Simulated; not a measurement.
# YCl3 monolayer in a perpendicular field, part 2 of 2

What dipole does a perpendicular field induce in the YCl3 monolayer, and does the gap follow? A positive field points along +c.

Plane-wave DFT, PBE-D3(BJ), built-in PAW.

So far, gap on the k-mesh (eV): step 2 (relaxing the slab) 5.02.

## Step 3: Single point, field 0, start network

A sawtooth potential applies the field, turning back in the middle of the vacuum. With the dipole correction the typed value is the field outside the slab. The induced dipole is small, so the SCF threshold is tight.

The cell differs from the one that the last finished run ended in (c 37.568 → 20.973 Å).

File input.yaml:

```yaml
crystal:
  lattice:
    - [6.8608478099, 0.0, 0.0]
    - [-3.4304239049, 5.9416684948, 0.0]
    - [0.0, 0.0, 20.9729479165]
  atoms:
    - { symbol: Cl, position: [0.6359083141, 0.0, 0.429124224] }
    - { symbol: Cl, position: [0.0, 0.6359083141, 0.429124224] }
    - { symbol: Cl, position: [0.3640916859, 0.3640916859, 0.429124224] }
    - { symbol: "Y", position: [0.3333333333, 0.6666666667, 0.5] }
    - { symbol: "Y", position: [0.6666666667, 0.3333333333, 0.5] }
    - { symbol: Cl, position: [0.3640916859, 0.0, 0.570875776] }
    - { symbol: Cl, position: [0.0, 0.3640916859, 0.570875776] }
    - { symbol: Cl, position: [0.6359083141, 0.6359083141, 0.570875776] }
kpoints:
  mp_grid: { grid: [6, 6, 1] }
  band_path:
    path: [[0, 0, 0], [0.5, 0, 0], [0.33333333, 0.33333333, 0], [0, 0, 0]]
    npoints: 16
hamiltonian:
  xc: pbe
  dispersion: d3bj
scf:
  occupations: { method: fermi_dirac, width: 0.02585 }
  convergence: { dr2_threshold: 1.0e-10 }
efield:
  axis: 3
  dipole_correction: true
  ramp_position: 0.97
  ramp_width: 0.06
  amplitude: 0
output:
  dos: { projected: true, e_range: [-6, 5] }
  write_potential: true
  write_density: true
  volumetric_format: npy
  elf: true
```

The run is started by

```
$ dft run input.yaml --threads 2 --pin off --max-ram 3072MiB --backend cpu --events-out ev --progress --plain --runs-dir out
```

Numbers of over 12 decimals in the logs are rounded to 6 here.

The program printed:

```text
[...]
Crystal: 8 atoms, lattice volume = 854.960 Å³
Basis set: ecut = 420 eV, 16739 PW (Γ)
Bands: 40, of which v1, the nominal top of the filled ones, is band 32 counted from 1 (31 counted from 0)
Symmetry: 6 space group operations
k-points: 7 of 36 (time reversal used)
[...]
SCF iter   1: F=—  HF=-14193.866816 eV  |F-HF|=—  |Δ(HF+E_count)|=         —  Δρ=4.19e-4  dr2=1.64e-3  ethr=1.77e-3  p=0.000 e·Å  D=1.87e-14 V/Å  ΔV_dip=-0.00 eV  dr2_dipole=1.78e-11  V_vac-E_F(+/−)=5.76/5.76 eV  ⟨swp⟩=8.3  Hψ=1405  notcnv=0
efield: sawtooth ramp at fractional position 0.9700 (set: `efield.ramp_position`, or a place that a band, a saddle search or an elastic batch's reference lends), width 0.0600; the density the first Hamiltonian is built on has a dipole p = 0.000 e·Å; the dipole correction subtracts the counter field D = 1.87e-14 V/Å, which shifts the + side's vacuum level by -0.00 eV against the − side's; the planar-averaged density in the ramp window peaks in size at 2.9e-6 e/Å³
[...]
SCF iter   2: F=—  HF=-14193.866134 eV  |F-HF|=—  |Δ(HF+E_count)|=   6.82e-4  Δρ=1.99e-4  dr2=2.91e-4  ethr=2.57e-6  p=-0.000 e·Å  D=-7.43e-7 V/Å  ΔV_dip=0.00 eV  dr2_dipole=7.15e-11  V_vac-E_F(+/−)=5.79/5.79 eV  ⟨swp⟩=2.0  Hψ=601  notcnv=0  defer=12
[...]
SCF iter   9: F=-14193.866609 eV  HF=-14193.866609 eV  |F-HF|=2.55e-11  |Δ(HF+E_count)|=  6.00e-11  Δρ=2.60e-8  dr2=7.30e-12  ethr=1.00e-12  p=0.000 e·Å  D=1.17e-7 V/Å  ΔV_dip=-0.00 eV  dr2_dipole=5.57e-13  V_vac-E_F(+/−)=5.83/5.83 eV  ⟨swp⟩=3.0  Hψ=575  notcnv=0
SCF 1 converged in 9 iterations: F = -14193.866609 eV  dr2 = 7.30e-12
[...]
NSCF: frozen V_eff on 49 k-points
efield: sawtooth ramp at fractional position 0.9700 (kept from the solve that this one continues, or follows in the run), width 0.0600; the density the first Hamiltonian is built on has a dipole p = 0.000 e·Å; the dipole correction subtracts the counter field D = 1.17e-7 V/Å, which shifts the + side's vacuum level by -0.00 eV against the − side's; the planar-averaged density in the ramp window peaks in size at 4.0e-7 e/Å³
[...]
SCF converged after 9 iterations
Free energy (F): -14193.866609 eV
[...]
Internal energy: -14193.866609 eV  (E = F + TS)
E sigma→0 (E₀):  -14193.866609 eV
Fermi energy:    -3.165971 eV
Dipole field:    D = -0.000000 V/Å  (p = -0.000002 e·Å, saw-weighted, corrected)
Work function:   Φ+ = 5.8334 eV   Φ− = 5.8334 eV
Levels:          The Fermi level and band energies are counted from a zero that moves with the ramp; work functions are not
[...]
--- Band table (eV; the first three rows and the last of 7) ---
  k-point 0: bands = [... 28 lower, -5.7621, -5.7621, -5.7491, -5.7491, -0.1971, -0.1040, -0.1040, -0.0151, ... 4 higher]
  k-point 1: bands = [... 28 lower, -5.8960, -5.7913, -5.7658, -5.7312, -0.3407, -0.2911, -0.1422, 0.0796, ... 4 higher]
  k-point 2: bands = [... 28 lower, -5.9268, -5.8249, -5.7198, -5.7002, -0.5658, -0.4351, -0.1993, 0.0568, ... 4 higher]
  k-point 6: bands = [... 28 lower, -5.9846, -5.8305, -5.7522, -5.7522, -0.6403, -0.6403, -0.3089, 0.2627, ... 4 higher]
```

Run time: 73 s. Hardware: 2 threads of Intel Xeon at 2.50GHz (Skylake/Cascade Lake), shared host; peak memory 1.4 GiB; 2.4 min of CPU time.

In the SCF lines HF is the Harris–Foulkes energy and dr2 the Hartree energy of the density residual, in eV; the loop may stop once dr2 is under the threshold and the program's other checks hold. Hψ counts applications of the Hamiltonian.

This step gave:

| Item | Value |
| --- | --- |
| dipole along the normal | -1.74e-6 e·Å |
| gap along the path | 5.016 eV |
| smallest direct gap along the path | 5.016 eV |
| ionisation energy, upper face | 8.353 eV |
| electron affinity, upper face | 3.337 eV |
| gap, the smaller of path and mesh | 5.016 eV |

Running mean over a fixed 2.8 Å (it still follows the layers) of the planar mean; the ramp of the sawtooth is left out. Electron's electrostatic potential energy less the Fermi level against z:

| z (Å) | electron's electrostatic potential energy less the Fermi level (eV) |
| --- | --- |
| 3 | 5.83 |
| 4 | 5.83 |
| 5 | 5.83 |
| 6 | 5.82 |
| 7 | 5.37 |
| 8 | 2.27 |
| 9 | -1.04 |
| 10 | -3.64 |
| 11 | -3.62 |
| 12 | -0.940 |
| 13 | 2.36 |
| 14 | 5.41 |
| 15 | 5.82 |
| 16 | 5.83 |
| 17 | 5.83 |
| 18 | 5.83 |

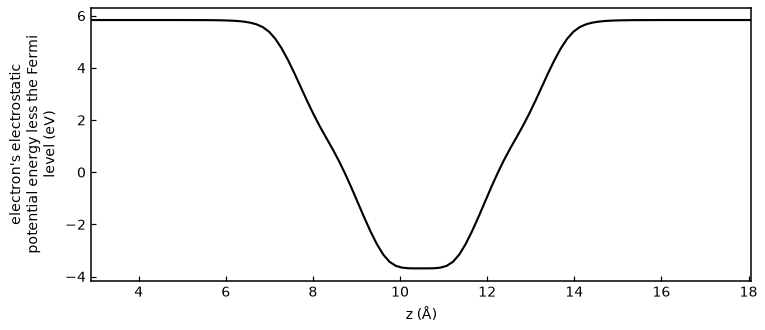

Electron's electrostatic potential energy less the Fermi level, plotted against z.

The density of states has structure finer than the step of the table below, so its rows give means over 0.5 eV, whole bins alone (the curve runs from -6 to 4.48 eV). Peaks (eV: height): -4.57: 75.8, -4.35: 56.3, -2.91: 77.5, -2.86: 44.7, -2.72: 47.9, -2.66: 85.6, -2.55: 82.3.

The density of states by energy, zero at the Fermi level of the run, which the smearing sets inside the gap; means over each step:

| energy (eV) | density of states (states/eV a cell) |
| --- | --- |
| -5.0 | 0 |
| -4.5 | 9.77 |
| -4.0 | 16.8 |
| -3.5 | 9.47 |
| -3.0 | 19.0 |
| -2.5 | 16.6 |
| -2.0 | 0 |
| -1.5 | 0 |
| -1.0 | 0 |
| -0.5 | 0 |
| 0.0 | 0 |
| 0.5 | 0 |
| 1.0 | 0 |
| 1.5 | 0 |
| 2.0 | 0 |
| 2.5 | 5.50 |
| 3.0 | 7.13 |
| 3.5 | 10.5 |
| 4.0 | 0.0595 |

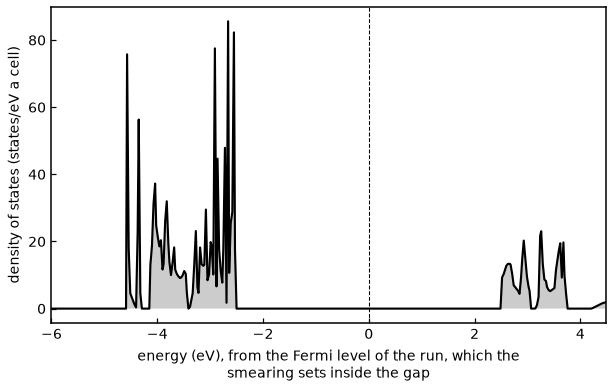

Density of states, plotted against energy.

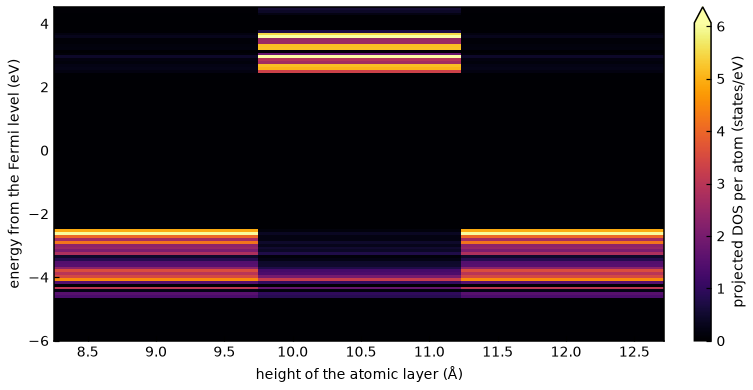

Projected DOS per atom over height of the atomic layer and energy from the Fermi level. Layers: Cl3 Y2 Cl3 from below.

Electronic bands along the path, in eV, zero at the Fermi level of the run, which the smearing sets inside the gap:

| point | band 29 | band 30 | band 31 | band 32 | band 33 | band 34 | band 35 | band 36 |
| --- | --- | --- | --- | --- | --- | --- | --- | --- |
| Γ | -2.60 | -2.60 | -2.58 | -2.58 | 2.97 | 3.06 | 3.06 | 3.15 |
| M | -2.71 | -2.65 | -2.54 | -2.52 | 2.50 | 2.68 | 2.94 | 3.21 |
| K | -2.82 | -2.66 | -2.59 | -2.59 | 2.53 | 2.53 | 2.86 | 3.43 |
| Γ | -2.60 | -2.60 | -2.58 | -2.58 | 2.97 | 3.06 | 3.06 | 3.15 |

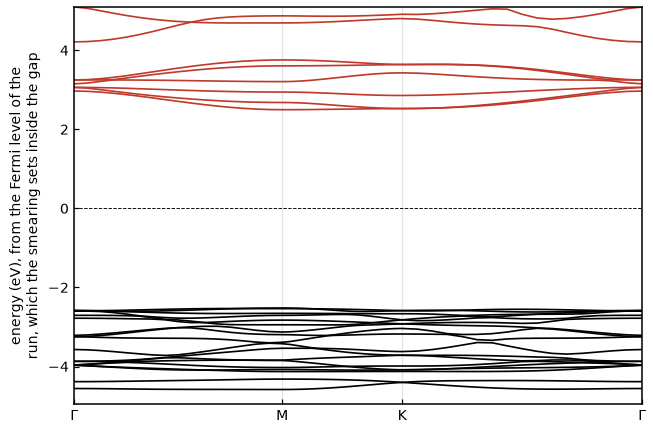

Electronic bands along the path; lines of filled and empty bands in two colours.

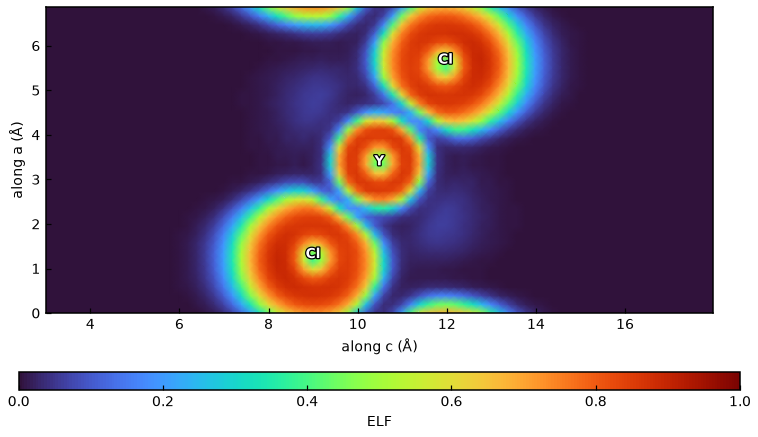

ELF in the ca plane at fractional y = 0.333, with atoms of Cl and Y within 0.2 Å of it. It is the smooth field of the valence electrons, not physical close to the nuclei. The map starts off the cell's origin, so that atoms lie inside it. The far vacuum is left out of the map.

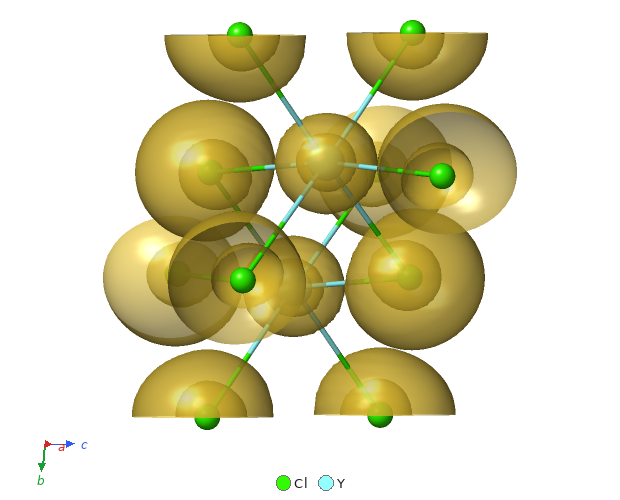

Surface of ELF = 0.82.

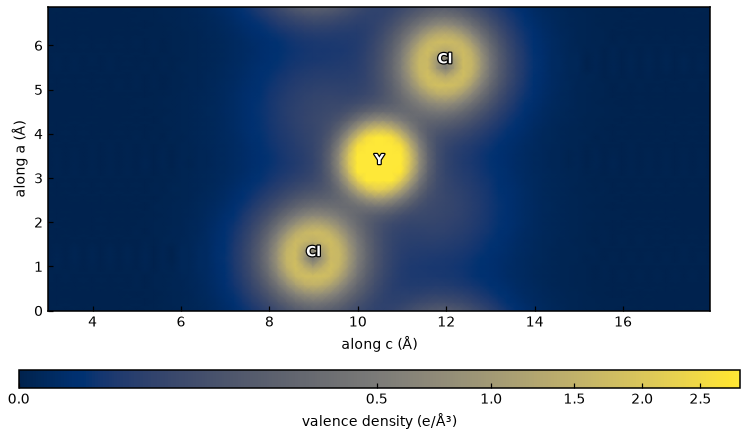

Valence density in the ca plane at fractional y = 0.333, with atoms of Cl and Y within 0.2 Å of it. It is the smooth field of the valence electrons, not physical close to the nuclei. The map starts off the cell's origin, so that atoms lie inside it. The colour scale is stretched toward low values. The far vacuum is left out of the map.

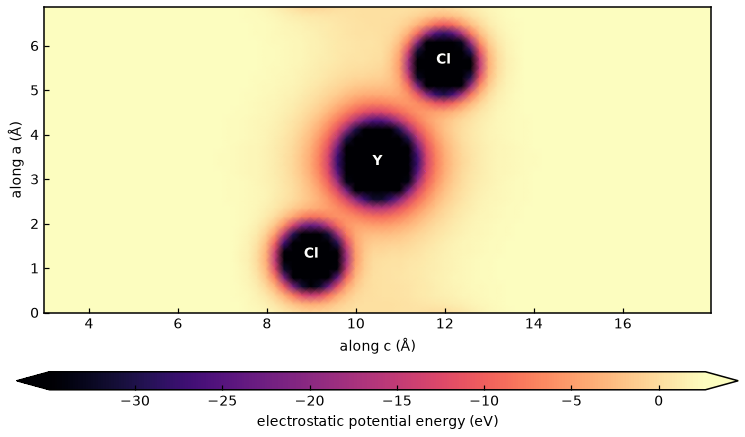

Electrostatic potential energy in the ca plane at fractional y = 0.333, with atoms of Cl and Y within 0.2 Å of it. With pseudopotentials it is smooth inside the atoms' cores, unlike the true potential. The map starts off the cell's origin, so that atoms lie inside it. The far vacuum is left out of the map.

The gap is 5.02 eV, with the valence edge 8.35 eV and the conduction edge 3.34 eV under the upper vacuum level.

## Step 4: Atoms held, field 0.1 V/Å

input.yaml: that of step 3 with these lines changed.

```diff
@@ -28,7 +28,6 @@
   dipole_correction: true
-  ramp_position: 0.97
-  ramp_width: 0.06
-  amplitude: 0
+  ramp_position: 0.9285
+  ramp_width: 0.143
+  amplitude: 0.1
 output:
-  dos: { projected: true, e_range: [-6, 5] }
   write_potential: true
@@ -36,2 +35 @@
   volumetric_format: npy
-  elf: true
```

The program printed:

```text
[...]
Crystal: 8 atoms, lattice volume = 854.960 Å³
Basis set: ecut = 420 eV, 16739 PW (Γ)
Bands: 40, of which v1, the nominal top of the filled ones, is band 32 counted from 1 (31 counted from 0)
Symmetry: 6 space group operations
k-points: 7 of 36 (time reversal used)
[...]
k-point 0: bands = [... 28 lower, -5.7732, -5.7732, -5.7368, -5.7368, -0.1974, -0.1042, -0.1042, -0.0155, ... 4 higher]
  k-point 1: bands = [... 28 lower, -5.8927, -5.7975, -5.7572, -5.7290, -0.3410, -0.2914, -0.1424, 0.0793, ... 4 higher]
  k-point 2: bands = [... 28 lower, -5.9262, -5.8231, -5.7168, -5.6992, -0.5662, -0.4354, -0.1996, 0.0565, ... 4 higher]
  k-point 6: bands = [... 28 lower, -5.9838, -5.8292, -5.7492, -5.7492, -0.6407, -0.6407, -0.3093, 0.2625, ... 4 higher]
[key lines of the parts left out:]
SCF converged after 11 iterations
Free energy (F): -14193.870929 eV
Fermi energy:    -3.165098 eV
Dipole field:    D = 0.018290 V/Å  (p = 0.086417 e·Å, saw-weighted, corrected)
```

The job ended after 68 s (2 threads; peak memory 1.3 GiB; 2.2 min of CPU time).

The dipole is 0.0864 e·Å, and the gap 5.013 eV.

## Step 5: Atoms held, field -0.1 V/Å

input.yaml: that of step 4 with these lines changed.

```diff
@@ -30,3 +30,3 @@
   ramp_width: 0.143
-  amplitude: 0.1
+  amplitude: -0.1
 output:
```

The program printed:

```text
[...]
Crystal: 8 atoms, lattice volume = 854.960 Å³
Basis set: ecut = 420 eV, 16739 PW (Γ)
Bands: 40, of which v1, the nominal top of the filled ones, is band 32 counted from 1 (31 counted from 0)
Symmetry: 6 space group operations
k-points: 7 of 36 (time reversal used)
[...]
k-point 0: bands = [... 28 lower, -5.7732, -5.7732, -5.7368, -5.7368, -0.1974, -0.1042, -0.1042, -0.0155, ... 4 higher]
  k-point 1: bands = [... 28 lower, -5.8927, -5.7975, -5.7572, -5.7290, -0.3410, -0.2914, -0.1424, 0.0793, ... 4 higher]
  k-point 2: bands = [... 28 lower, -5.9262, -5.8231, -5.7168, -5.6992, -0.5662, -0.4354, -0.1996, 0.0565, ... 4 higher]
  k-point 6: bands = [... 28 lower, -5.9838, -5.8292, -5.7492, -5.7492, -0.6407, -0.6407, -0.3093, 0.2625, ... 4 higher]
[key lines of the parts left out:]
SCF converged after 11 iterations
Free energy (F): -14193.870929 eV
Fermi energy:    -3.165099 eV
Dipole field:    D = -0.018290 V/Å  (p = -0.086417 e·Å, saw-weighted, corrected)
```

Elapsed: 73 s, on 2 threads; peak memory 1.3 GiB; 2.4 min of CPU time.

The dipole is -0.0864 e·Å, and the gap 5.013 eV.

## Step 6: Response, atoms held

This step: plane-wave DFT, PBE-D3(BJ), built-in PAW; response to a field along the normal, atoms held.

The dipoles give the slope, and the difference of two potentials shows where the field is screened.

This step gave:

* equivalent conductor thickness p/(ε₀AE): 3.836 Å
* distance between the outer atoms: 2.973 Å

The dipole of the cell by applied field:

| applied field (V/Å) | dipole of the cell (e·Å) |
| --- | --- |
| -0.1000 | -0.0864 |
| 0.0000 | -1.7e-6 |
| 0.1000 | 0.0864 |

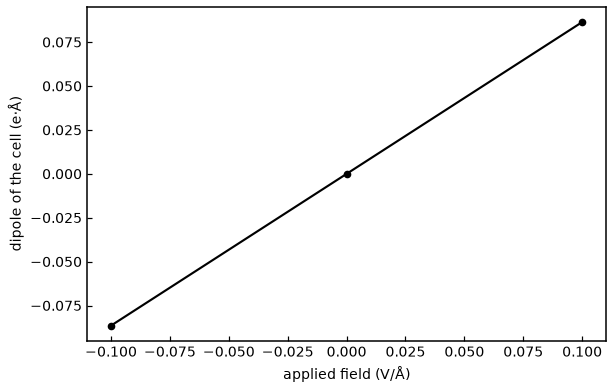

Dipole of the cell against applied field.

Local field over the applied field, running mean. From the potentials at -0.1 and 0.1 V/Å; running mean over 2.5 Å. The local field over applied field by z:

| z (Å) | local field over applied field |
| --- | --- |
| 5 | 0.999 |
| 6 | 0.987 |
| 7 | 0.886 |
| 8 | 0.604 |
| 9 | 0.338 |
| 10 | 0.260 |
| 11 | 0.260 |
| 12 | 0.343 |
| 13 | 0.612 |
| 14 | 0.892 |
| 15 | 0.988 |
| 16 | 0.999 |

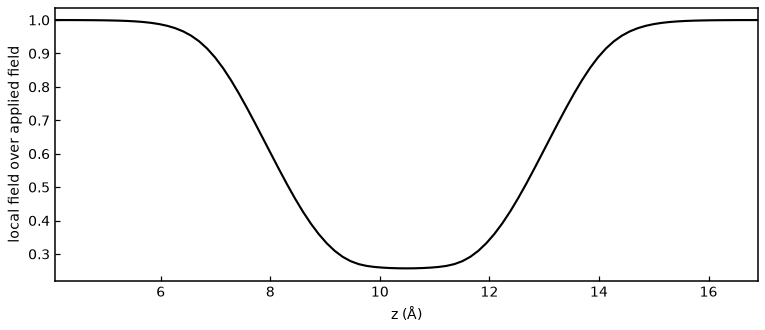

Local field over applied field against z.

Electrons, planar mean, per unit field. Induced electron density against z:

| z (Å) | induced electron density (e/Å³ per V/Å) |
| --- | --- |
| 5 | 3.4e-6 |
| 6 | 5.1e-5 |
| 7 | 5.7e-4 |
| 8 | 0.00323 |
| 9 | 7.4e-4 |
| 10 | -0.00113 |
| 11 | 0.00116 |
| 12 | -8.3e-4 |
| 13 | -0.00315 |
| 14 | -5.4e-4 |
| 15 | -4.7e-5 |
| 16 | -3.1e-6 |

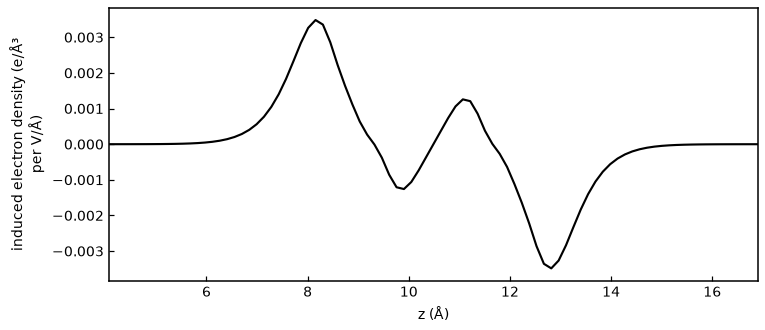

Induced electron density against z.

The smaller of the gaps on the path and on the k-mesh, counted as 0 under 0.03 eV; in a wide-gap layer a fall can come from a state in the tilted vacuum. The gap stays at 5.01 eV for applied field from -0.1 to 0.1 V/Å.

By hand: between -0.1 and 0.1 V/Å the dipole changes by 0.1728 e·Å, a slope of 0.8642 e·Å²/V. A perfect conductor of thickness t has p = ε₀AEt, so t = 180.95 × 0.8642 / 40.765 = 3.84 Å (e/ε₀ = 180.95 V·Å, A in Å²).

The induced dipole is that of a conductor 3.84 Å thick.

## Step 7: Outcome

- gap without field: 5.02 eV
- ionisation energy, upper face: 8.35 eV
- electron affinity, upper face: 3.34 eV
- equivalent conductor thickness, atoms held: 3.84 Å

The induced dipole equals that of a perfect conductor 3.84 Å thick, while the outer atoms lie 2.97 Å apart; an out-of-plane ε follows only once a thickness t is chosen, by 1 − 1/ε = 3.84 Å / t. The gap stays within 0.01 eV of 5.02 eV over the fields run, up to 0.1 V/Å in size. Semilocal functionals give gaps that are too small, and excitons are not included. Spin-orbit coupling is left out.

[Logs are printed without paths, hosts, clocks, repeated set-up lines and the standing remarks that a program may print on its own settings, such as how far it seeks lower states.]

[Hosts, paths, dates, database ids (printed as entryN), source tags and the programs' standing remarks are cut or masked in the printed files.]

[Maps of the electrostatic potential energy from the program leave out the sawtooth potential of an applied field or a dipole correction, so their vacuum need not be flat; planar profiles and work functions include it.]
